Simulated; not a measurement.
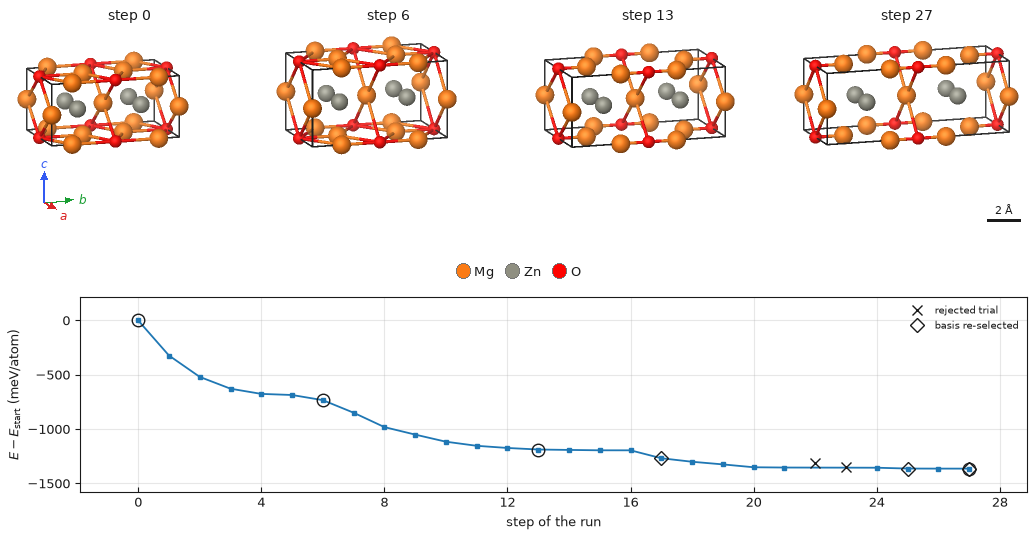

Frames of a relaxation of crystalline Mg3Zn2O (a generated structure, set up in Cmmm) (coarse preliminary run), marked on the history of the run. A ball-and-stick model of the conventional cell (2 times the calculation's cell), seen slightly off an axis. Lengths and directions refer to the drawn axes.

All numbers below come from DFT PBE, scalar-relativistic, plane waves, PAW. (plane-wave cutoff 420 eV; k-point mesh 4 × 4 × 4; occupations gaussian; smearing width 0.1 eV; no spin polarisation; cell and atoms relaxed; force threshold 0.04 eV/Å; at most 70 steps)

### Describe the path.

Over 22 accepted moves (27 points after the start) the energy falls by 1363 meV per atom. The largest force component goes from 2 to 0.0075 eV/Å. Pressure: 37.85 GPa at the start and 0.07 GPa at the end. The line search rejected the trial steps at points 22, 23 of the run, counted from 0. At 3 points the geometry stayed and the basis and grid were re-selected for the new cell (energy shift of 73.0 meV per atom at most each time). The largest moves relative to the cell, 2.22 Å, are those of Mg atoms. Zn and O stay in place. Cell: a 4.985 → 4.625 Å (−7.2 %), b 8.353 → 11.950 Å (+43.1 %), c 3.915 → 4.547 Å (+16.1 %). Volume +54.1 %. Some distances before and after: Mg–Mg 2.675 → 8.273 Å, Mg–Mg 2.371 → 4.720 Å, Mg–O 2.829 → 4.739 Å, Mg–O 2.839 → 1.839 Å. The space group stays Cmmm (No. 65). Cost: 5.3 min on 1 thread of Intel(R) Xeon(R) Processor @ 2.50GHz (Skylake/Cascade Lake), on a shared host, peak memory 0.46 GiB. Energy changes below include the shifts from bases selected anew. From step 0 to 6: Mg atoms move most (0.49 Å), volume +41.2 %, energy −733 meV per atom. From step 6 to 13: Mg atoms move most (1.03 Å), volume +5.3 %, energy −454 meV per atom. From step 13 to 27: Mg atoms move most (0.34 Å), volume +3.7 %, energy −176 meV per atom.

Limits of the set-up: the k-point mesh may be coarse for a cell with partly filled bands; without a dispersion correction the spacing of layers or molecules that only dispersion holds together is unreliable.
